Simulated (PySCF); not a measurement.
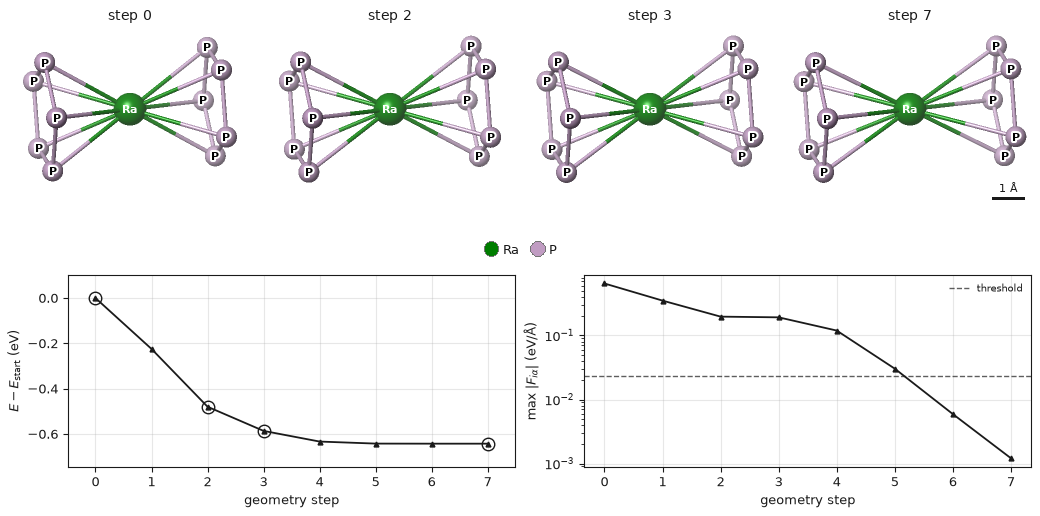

Frames of a relaxation of RaP10, marked on the history of the run. A ball-and-stick model, seen at a tilt.

Method: RKS PBE, Ra CRENBL with ECP78, P def2-SVP; non-relativistic Hamiltonian with scalar-relativistic core potentials; density fitting (PySCF 2.14.0).

Input file:
```
mol = gto.M(atom='''
Ra     0.00000    -0.00000     0.00000
P     -0.00000     1.79998     2.73000
P     -1.71189     0.55622     2.73000
P     -1.05800    -1.45622     2.73000
P      1.05801    -1.45621     2.73000
P      1.71188     0.55623     2.73000
P      0.00000    -1.79998    -2.73000
P     -1.71188    -0.55623    -2.73000
P     -1.05801     1.45621    -2.73000
P      1.05800     1.45622    -2.73000
P      1.71189    -0.55622    -2.73000''',
    basis={'Ra': 'CRENBL', 'P': 'def2-SVP'},
    ecp={'Ra': 'CRENBL'},
    charge=0, spin=0)
mf = dft.RKS(mol, xc='PBE')
mf.grids.atom_grid = (50, 194)  # f atoms: at least (60, 302), unpruned
mf = mf.density_fit()  # Ra AutoAux, P def2-universal-JKFIT
mf.conv_tol = 1e-08; mf.max_cycle = 55
mf.kernel(dm0)
# quasi-Newton relaxation in Cartesian coordinates to a largest gradient under 0.00045 Eh/bohr, steps kept in the point group
```

Command:
```bash
OMP_NUM_THREADS=4 python run.py
```

Describe the path.

The energy falls by 0.643 eV in 7 geometry steps. The largest force component goes from 0.65 to 0.0012 eV/Å. The largest moves after the best rigid fit, 0.30 Å, are those of 10 atoms (P2, P3, P4, P5 and others). Ra stays in place. Near-neighbour distances that change, for instance: Ra1–P10 3.270 → 3.532 Å, P10–P11 2.116 → 2.141 Å. From step 0 to 2: P atoms move most (0.13 Å), energy −0.480 eV. From step 2 to 3: P atoms move most (0.07 Å), energy −0.107 eV. From step 3 to 7: P atoms move most (0.09 Å), energy −0.056 eV.

```
step  E − E(0), eV  largest force component, eV/Å
   0        0.0000                         0.6489
   1       -0.2245                         0.3505
   2       -0.4795                         0.1970
   3       -0.5863                         0.1921
   4       -0.6333                         0.1194
   5       -0.6423                         0.0303
   6       -0.6426                         0.0059
   7       -0.6426                         0.0012
```

Time and hardware: the PySCF run behind this (11 atoms in its input) took 92 s (wall time) on 4 threads of Intel Xeon Platinum 8488C (Sapphire Rapids). The host was shared with other jobs, which can slow a run.
